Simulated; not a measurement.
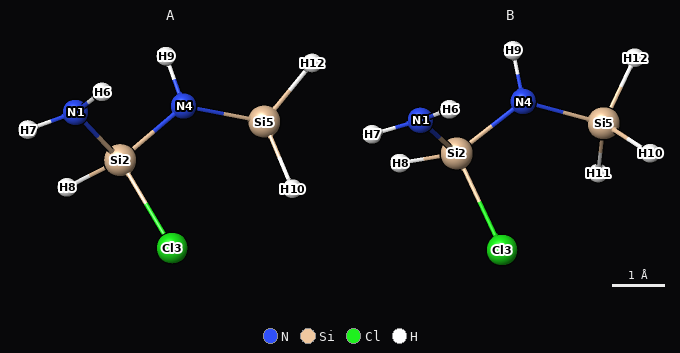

Two geometries of Si2N2H7Cl, drawn at one scale. One is the start of a relaxation, the other its converged end. The picture is a ball-and-stick view, seen at a tilt.

Computed with an electronic-structure code, RKS PBE0-D4/def2-TZVP. Set-up: force threshold 0.005 eV/Å; at most 150 steps.

**Which of the two is the end point?**

Structure B is the relaxed one. The start comes from PBE-D4/def2-SVP. Over 21 accepted moves (22 points after the start) the energy falls by 10.6 kJ/mol. The largest force component goes from 0.62 to 0.0034 eV/Å. The line search rejected the trial step at point 13 of the run, counted from 0. The largest move after the best rigid fit is that of H11, 1.06 Å. Largest moves by element: H 1.06 Å, Cl 0.69 Å, N 0.20 Å, Si 0.20 Å. Some distances before and after: Si2–N4 1.738 → 1.706 Å, N1–Si2 1.728 → 1.698 Å, Si2–Cl3 2.101 → 2.073 Å, Si5–H11 1.509 → 1.484 Å. Bond angles that change, for instance: N4–Si5–H10 108.9° → 112.5°, Si2–N4–H9 111.3° → 114.8°, Si2–N4–Si5 133.2° → 129.9°. Among other motions, groups turn about N4–Si5 by about 45°.

Run time: the PBE0-D4/def2-TZVP relaxation behind this (12 atoms in its input) took 90 s on 4 threads of AMD EPYC 7R43. Command: `dft run in.yaml --threads 4 --pin off --events-out ev --progress --plain --max-ram 10444MiB`. The host was shared, so the time is rough. The program was a development build.
